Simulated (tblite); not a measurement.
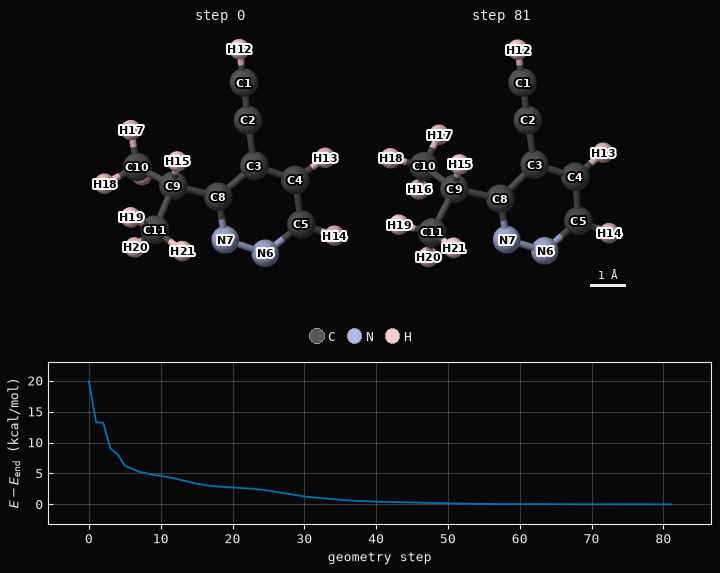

First and last geometry of a relaxation of C9H10N2, with the history of the run. Style: ball-and-stick. Shown at a tilt.

The calculation used GFN2-xTB geometry optimisation, gas phase in tblite 0.8.0. 

What do the curves and the structures tell?

It converged. After 81 geometry steps the energy has fallen by 19.9 kcal/mol. H17 moves most after the best rigid fit: 1.01 Å. Largest moves by element: H 1.01 Å, C 0.19 Å, N 0.10 Å. Near-neighbour distances that change, for instance: C9–C10 1.458 → 1.533 Å, C8–C9 1.444 → 1.504 Å, N7–C8 1.367 → 1.318 Å, C11–H19 1.128 → 1.087 Å. Among the angles between lasting bonds that change: C8–C9–C10 122.0° → 108.4°, C9–C11–H19 104.0° → 110.1°, C5–C4–H13 116.0° → 121.8°. Among other motions, torsion angles change about C9–C10 by about 40°, C9–C11 by about 25°.

```json
{"step": "0", "E − E(0), kcal/mol": "0.00"}
{"step": "1", "E − E(0), kcal/mol": "-6.59"}
{"step": "2", "E − E(0), kcal/mol": "-6.71"}
{"step": "3", "E − E(0), kcal/mol": "-10.84"}
{"step": "4", "E − E(0), kcal/mol": "-11.80"}
{"step": "5", "E − E(0), kcal/mol": "-13.64"}
{"step": "6", "E − E(0), kcal/mol": "-14.11"}
{"step": "7", "E − E(0), kcal/mol": "-14.63"}
{"step": "8", "E − E(0), kcal/mol": "-14.88"}
{"step": "9", "E − E(0), kcal/mol": "-15.12"}
{"step": "10", "E − E(0), kcal/mol": "-15.29"}
{"step": "14", "E − E(0), kcal/mol": "-16.27"}
{"step": "17", "E − E(0), kcal/mol": "-16.90"}
{"step": "21", "E − E(0), kcal/mol": "-17.24"}
{"step": "25", "E − E(0), kcal/mol": "-17.67"}
{"step": "29", "E − E(0), kcal/mol": "-18.42"}
{"step": "32", "E − E(0), kcal/mol": "-18.83"}
{"step": "36", "E − E(0), kcal/mol": "-19.25"}
{"step": "40", "E − E(0), kcal/mol": "-19.45"}
{"step": "44", "E − E(0), kcal/mol": "-19.56"}
{"step": "47", "E − E(0), kcal/mol": "-19.64"}
{"step": "51", "E − E(0), kcal/mol": "-19.75"}
{"step": "55", "E − E(0), kcal/mol": "-19.82"}
{"step": "59", "E − E(0), kcal/mol": "-19.85"}
{"step": "62", "E − E(0), kcal/mol": "-19.86"}
{"step": "66", "E − E(0), kcal/mol": "-19.87"}
{"step": "70", "E − E(0), kcal/mol": "-19.88"}
{"step": "74", "E − E(0), kcal/mol": "-19.88"}
{"step": "77", "E − E(0), kcal/mol": "-19.88"}
{"step": "81", "E − E(0), kcal/mol": "-19.89"}
```

The GFN2-xTB geometry optimisation behind this (21 atoms in its input) took 0.68 s (wall time) on one thread of Intel Xeon Platinum 8488C, with a peak memory of 0.18 GiB. The host was shared, so the time is rough.
